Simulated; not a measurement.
# Vibrational modes of CdF₂

CdF₂ in the trigonal space group P3̄m1. The arrows show how the atoms move in one of the vibrations at the zone centre; half a period later all arrows turn round. Modes computed with LDA by linear response, at the computed lattice constants.

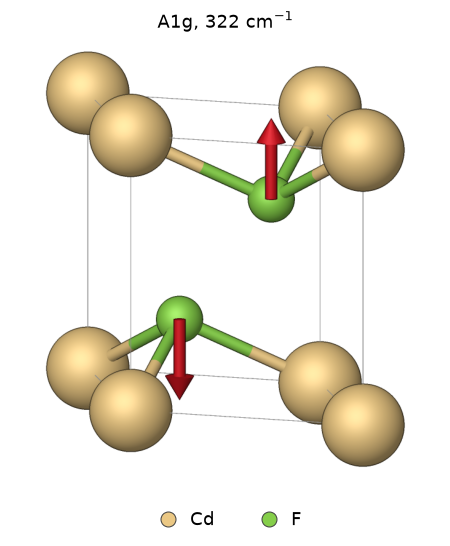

The A1g mode at 322 cm⁻¹: only F atoms move. It is seen in Raman scattering.

Away from the zone centre this structure has imaginary frequencies with LDA, so it isn't stable at this level.

This is a hypothetical crystal: its structure was drawn up for calculations, not measured.

Measured cost: 6.5 min on 4 threads of Arm Neoverse V2, shared host (DFPT phonons and Raman tensors, LDA, CdF2, 3 atoms, k-mesh 9×9×8, cutoff 420 eV).
